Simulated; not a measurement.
```sh
dft run in.yaml --threads 2 --pin off --events-out ev --progress --plain --max-ram 4352MiB
```

```yaml
crystal:
  periodic: [false, false, false]
  atoms:
    - {symbol: C, position_ang: [0.656798, -2.907112, 1.781094]}
    - {symbol: C, position_ang: [0.969661, -0.151089, 0.346212]}
    - {symbol: S, position_ang: [0.628280, -1.553833, 1.027146]}
    - {symbol: Si, position_ang: [-0.311795, 0.769898, -0.509066]}
    - {symbol: H, position_ang: [-0.950442, 0.111833, -1.708608]}
    - {symbol: H, position_ang: [-1.497298, 1.224007, 0.308361]}
    - {symbol: H, position_ang: [0.266589, 2.042939, -1.054216]}
basis:
  gaussian: {orbitals: "def2-TZVPPD.json"}
total_charge: -1
hamiltonian: {xc: r2scan, dispersion: d4}
```

Describe the molecule in this file.

The species is C2H3SSi(-). The point group is Cs. Coordination, clear cases only: 1 C bent; 1 Si tetrahedral.

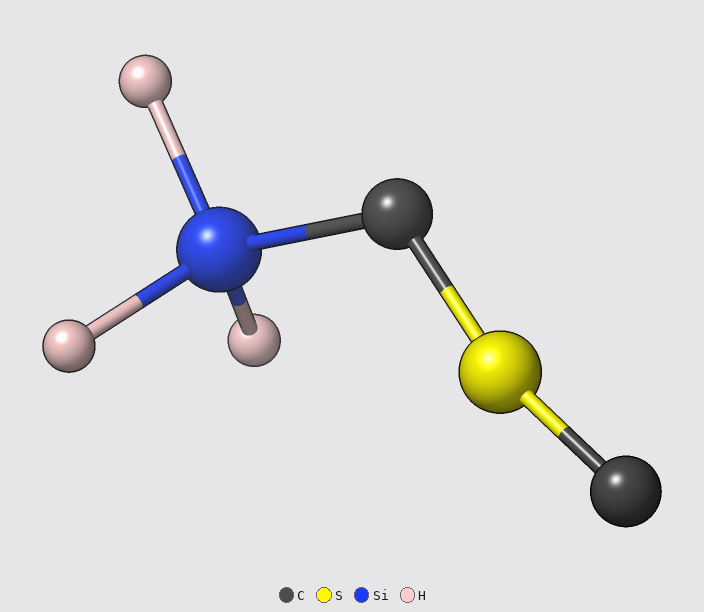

Run time: the r2SCAN-D4/def2-TZVPPD run behind this (7 atoms in its input) took 7 s of wall time on 2 threads of Arm Neoverse V2. The host was shared, so the time is rough. The program was a development build.
